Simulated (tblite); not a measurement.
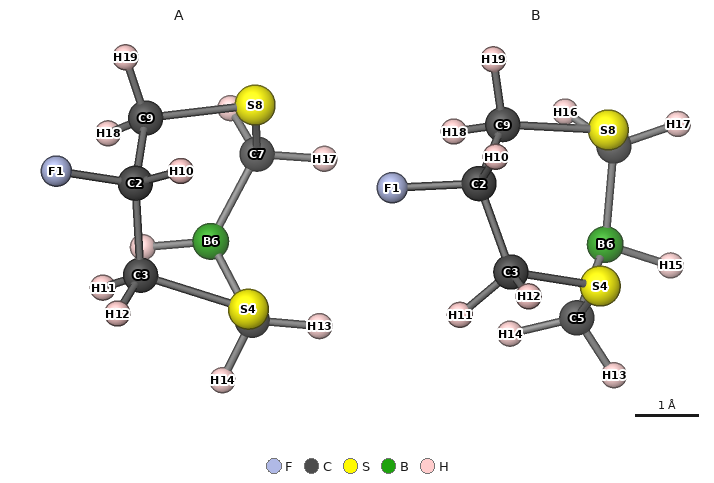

Two geometries of C$_{5}$H$_{10}$BFS$_{2}$, drawn at one scale. One is the start of a relaxation, the other its converged end. Style: ball-and-stick. Shown from a free direction.

Theory: GFN2-xTB geometry optimisation, gas phase in tblite 0.8.0. 

Q: Which geometry has the lower energy?

A: Structure A is the relaxed one. The energy falls by 49.4 kcal/mol in 184 geometry steps. The atom that moves furthest after the best rigid fit is H15 (2.78 Å). Largest moves by element: H 2.78 Å, B 0.78 Å, F 0.63 Å, C 0.55 Å, S 0.51 Å. Some distances before and after: S4–S8 2.541 → 3.366 Å, C3–S4 1.771 → 1.825 Å, S8–C9 1.788 → 1.825 Å, S4–C5 1.808 → 1.846 Å. Bond angles that change, for instance: C5–B6–H15 107.4° → 119.3°, C3–S4–C5 114.6° → 103.1°, C7–S8–C9 112.8° → 102.9°. Among other motions, torsion angles change about S4–C5 by about 70°, C2–C3 by about 55°, C7–S8 by about 35°. The run took 1.4 s on 1 thread of Arm Neoverse V2, with other jobs on the host.
